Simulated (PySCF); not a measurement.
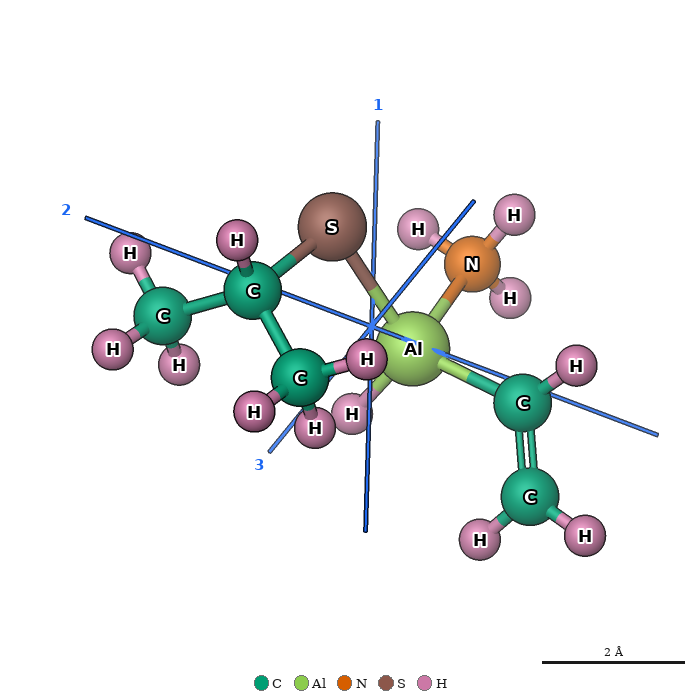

The three principal axes of inertia are drawn and numbered. Atoms fade into the background with distance from the viewer. Computed geometry: GFN2-xTB optimisation. No frequency run is at hand to confirm it as a minimum. Masses are those of the most abundant isotopes; constants are for the rigid equilibrium geometry.

Which line is the a axis (least moment of inertia), which b and which c?

Answer. a is line 2, b is line 1, c is line 3; the moments are 292, 534, 718 u Å².

Classify the rotor and give the rotational constants (MHz).

Answer. An asymmetric top (C1): A = 1732, B = 947, C = 704 MHz. Ray's parameter κ is −0.53, nearer the prolate limit.

The PBE0/pcSseg-1 NMR shielding run behind this (22 atoms in its input) took 69 s on one thread of Arm Neoverse V1, with a peak memory of 1 GiB. The host was shared with other jobs.
